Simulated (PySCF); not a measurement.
## NMR shielding calculation, with input and output: C8H4F2Se2

C8H4F2Se2, SMILES Fc1c[se]c(-c2cc(F)c[se]2)c1, computed with GIAO PBE0/pcSseg-1 NMR shielding, non-relativistic, gas phase (PySCF 2.14.0).

The geometry comes from this level: GFN2-xTB. Figures and captions count atoms from 1; the log counts them from 0 in places.

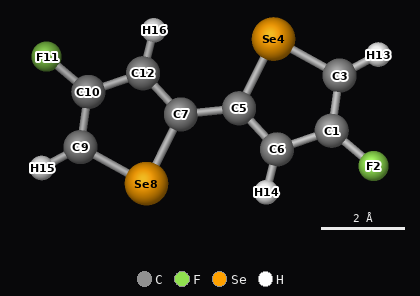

**Figure 1.** The structure as given in the input (ball-and-stick view, seen on its broad side; atoms are numbered from 1 in the order of the input). Bond lengths as drawn: C–C 1.36 to 1.43 Å, C–F 1.34 Å, C–H 1.07 to 1.08 Å and C–Se 1.85 to 1.88 Å.

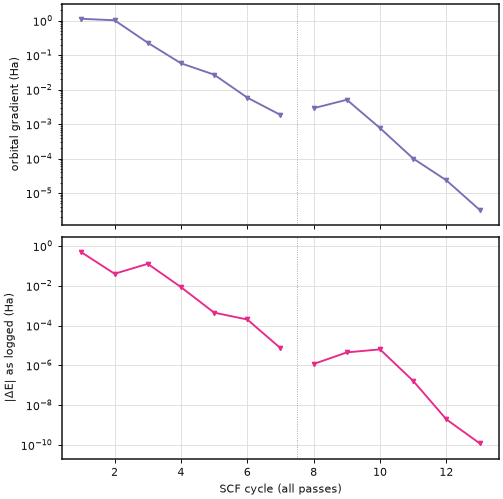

**Figure 2.** Convergence of the self-consistent field: orbital gradient and size of the energy change against the SCF cycle. The dotted line marks the change from a coarse to the final integration grid. The first 7 cycles use a coarse grid, the final grid takes over at cycle 8, and the field converges after 13 cycles in all.

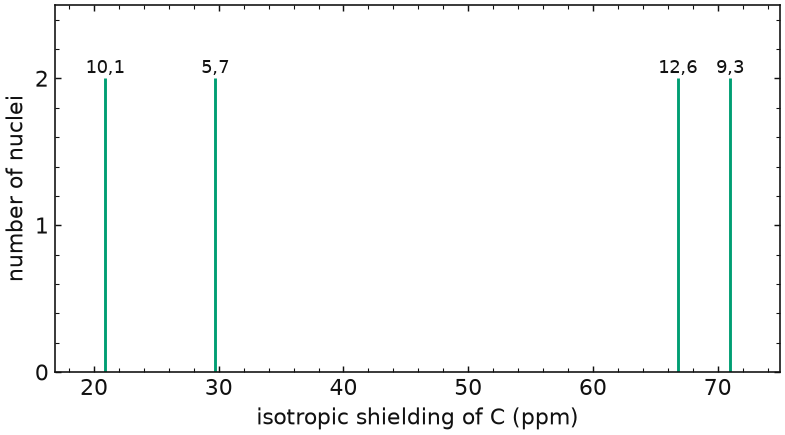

**Figure 3.** Isotropic shieldings of the carbon nuclei in this fixed geometry, labelled by atom number; shielding grows to the right, so chemical shift grows to the left. The least shielded is C10 (20.9 ppm), the most shielded C3 (71.0 ppm).

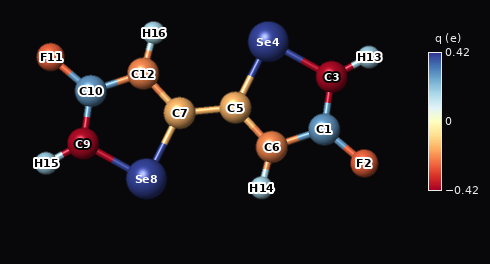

**Figure 4.** IAO charges, as the colour of each atom (ball-and-stick view, seen on its broad side; atoms are numbered from 1 in the order of the input). By element: C −0.40 to +0.28, F −0.26, Se +0.40 and H +0.17 to +0.19 e.

These pictures come from the run below.

### Input file
```
{"job": {"xc": "PBE0", "basis": "pcSseg-1", "kind": "nmr", "pop": true}, "charge": 0, "multiplicity": 1}
C      2.909504    -0.644067    -0.675305
F      3.841976    -1.476339    -1.162997
C      3.234496     0.516954    -0.046386
Se     1.717645     1.419605     0.498138
C      0.713738     0.009199    -0.247192
C      1.536306    -0.938649    -0.794531
C     -0.714978    -0.009586    -0.213681
Se    -1.720055    -1.419088    -0.959138
C     -3.235970    -0.515214    -0.414114
C     -2.910085     0.645388     0.215101
F     -3.841752     1.478361     0.703237
C     -1.536668     0.938896     0.334019
H      4.225890     0.890048     0.127591
H      1.170172    -1.832103    -1.275456
H     -4.227797    -0.886885    -0.588422
H     -1.170020     1.832424     0.814579
```

The first line tells a small driver script what to run in PySCF; the rest is the geometry in Å.

Launch command:
```bash
OMP_NUM_THREADS=1 python <driver script> task.json out
```

### Log
```
coarse grid: 76592 points
cycle   1  E = -5308.2268813016  dE =  4.811e-01  |g| = 1.140e+00  |ddm| = 4.885e+00
cycle   2  E = -5308.1869182950  dE =  3.996e-02  |g| = 1.034e+00  |ddm| = 1.423e+00
cycle   3  E = -5308.3129253245  dE = -1.260e-01  |g| = 2.300e-01  |ddm| = 1.022e+00
cycle   4  E = -5308.3214374465  dE = -8.512e-03  |g| = 5.844e-02  |ddm| = 2.595e-01
cycle   5  E = -5308.3218811548  dE = -4.437e-04  |g| = 2.733e-02  |ddm| = 8.347e-02
cycle   6  E = -5308.3220819588  dE = -2.008e-04  |g| = 5.887e-03  |ddm| = 3.211e-02
cycle   7  E = -5308.3220892105  dE = -7.252e-06  |g| = 1.854e-03  |ddm| = 6.841e-03
final grid: 160512 points
cycle   8  E = -5308.3221133689  dE =  1.166e-06  |g| = 2.909e-03  |ddm| = 4.498e-03
cycle   9  E = -5308.3221089066  dE =  4.462e-06  |g| = 5.109e-03  |ddm| = 6.825e-03
cycle  10  E = -5308.3221152388  dE = -6.332e-06  |g| = 7.691e-04  |ddm| = 4.839e-03
cycle  11  E = -5308.3221154032  dE = -1.644e-07  |g| = 1.005e-04  |ddm| = 8.827e-04
cycle  12  E = -5308.3221154051  dE = -1.921e-09  |g| = 2.348e-05  |ddm| = 1.104e-04
cycle  13  E = -5308.3221154053  dE = -1.210e-10  |g| = 3.277e-06  |ddm| = 2.016e-05
converged SCF energy = -5308.3221154053

GIAO shielding tensors (ppm)
atom      isotropic    diamagn.    paramagn.     s11        s22        s33       span
  0 C       20.900     253.390    -232.490    -43.381     47.513     58.567    101.948
  1 F      295.639     470.397    -174.758    177.443    322.138    387.336    209.893
  2 C       70.996     264.016    -193.021     -3.324     72.341    143.970    147.294
  3 Se    1272.159    2997.107   -1724.948    889.054   1441.536   1485.888    596.834
  4 C       29.706     257.005    -227.299    -39.971      3.699    125.389    165.360
  5 C       66.817     252.524    -185.706      1.991     58.699    139.763    137.772
  6 C       29.724     257.132    -227.408    -39.937      3.702    125.406    165.343
  7 Se    1272.418    2996.906   -1724.489    889.254   1442.077   1485.923    596.669
  8 C       70.994     263.924    -192.930     -3.330     72.356    143.956    147.286
  9 C       20.884     252.654    -231.770    -43.416     47.491     58.576    101.992
 10 F      295.655     470.633    -174.978    177.445    322.147    387.372    209.927
 11 C       66.785     252.596    -185.811      1.966     58.686    139.703    137.738
 12 H       24.902      29.480      -4.577     21.320     25.037     28.351      7.031
 13 H       24.536      31.342      -6.806     19.253     25.121     29.232      9.979
 14 H       24.903      29.412      -4.509     21.321     25.040     28.350      7.029
 15 H       24.532      31.465      -6.933     19.244     25.115     29.237      9.993
```

### Summary

| quantity | value |
| --- | --- |
| outcome | converged |
| total energy | −5308.322115 hartree |
| HOMO | −6.28 eV |
| LUMO | −2.07 eV |
| dipole moment | 0.00 D |
| isotropic shielding, C | 20.9 to 71.0 ppm |
| isotropic shielding, F | 295.6 ppm |
| isotropic shielding, Se | 1272.2 to 1272.4 ppm |
| isotropic shielding, H | 24.5 to 24.9 ppm |
| hardware | 1 CPU thread, shared host |
| wall time | 2.3 min |
| peak memory | 1.6 GiB |

### Notes

Spin–orbit coupling is left out, which matters for the heavy atoms.

Hardware used: one thread of Intel Xeon Platinum 8259CL. The machine was shared with other jobs.
